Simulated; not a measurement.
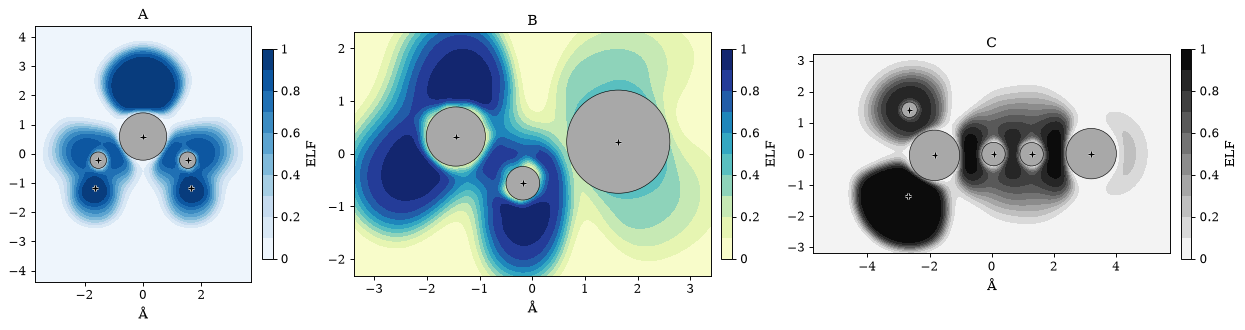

The electron localisation function of 3 systems, each on a plane through atoms (crosses mark nuclei in the plane; grey discs cover the cores).

All numbers below come from isolated molecule in a Gaussian basis; Kohn-Sham density functional theory, functional PBE0.

System 1: AuNS (SMILES S=[N][Au]), the molecular plane. Geometry: r2SCAN-D4/def2-SVP; core potentials replace the inner electrons of Au.

```yaml
atoms:
  - { symbol: Au, position_ang: [-1.4914, 2.1857, 0.9914] }
  - { symbol: N, position_ang: [0.2026, 2.4406, 0.0065] }
  - { symbol: S, position_ang: [0.2197, 2.7985, -1.5025] }
```

System 2: C2H3Al2F (SMILES [F][AlH][C]#[C][AlH2]), the plane of atoms F5, Al3 and H7. Geometry: B3LYP-D3(BJ)/6-311G**.

```xyz
8

C     1.0847    0.5239   -0.2586
C     0.4742   -0.4373   -0.7122
Al    1.9976    2.0131    0.4819
Al   -0.4623   -1.9399   -1.4435
F     3.3148    2.6084   -0.3578
H    -1.6636   -1.6701   -2.4269
H     1.5982    2.7150    1.8195
H     0.0009   -3.3883   -1.0306
```

System 3: AlH5O2S (SMILES [OH][AlH-]([OH])[SH2+]), the plane of atoms O2, Al1 and O3. Geometry: BLYP-D3(BJ)/def2-SVP.

```tsv
atom	x (Å)	y (Å)	z (Å)
Al	-0.7653	-0.8306	-0.1057
O	-1.1797	0.5913	-1.0041
O	-1.5756	-1.3414	1.3375
S	1.5174	0.1113	1.0509
H	-0.0058	-1.9619	-0.9106
H	-2.2268	-0.8127	1.8255
H	-1.8039	1.2728	-0.7081
H	1.9540	-1.1415	1.3685
H	2.1962	0.1088	-0.1324
```

> Match each panel to its system.

Panel A is system 3, AlH5O2S: the plane holds Al, O and H. Al–O (1.73 Å): the ELF peaks at about 0.85 in the valence shell of O, 0.6 Å from its nucleus, and is about 0.50 at the midpoint. Panel B is system 1, AuNS: the plane holds Au, N and S. S–N (1.55 Å): the ELF peaks at about 0.90 between the atoms (a covalent bond). Panel C is system 2, C2H3Al2F: the plane holds C, Al, F and H. C–C (1.23 Å): the ELF peaks at about 0.90 between the atoms: a multiple bond.

Time and hardware: 3 timed runs behind this (inputs of 3 to 9 atoms) needed 11 to 32 s of wall time each, on 1 to 2 threads of AMD EPYC (Zen 3). Launch command of the longest: `dft run input.yaml --threads 1 --pin off --max-ram 2610MiB --events-out events.jsonl --progress --plain --runs-dir runs`. The hosts were shared with other jobs. The program was a development build.
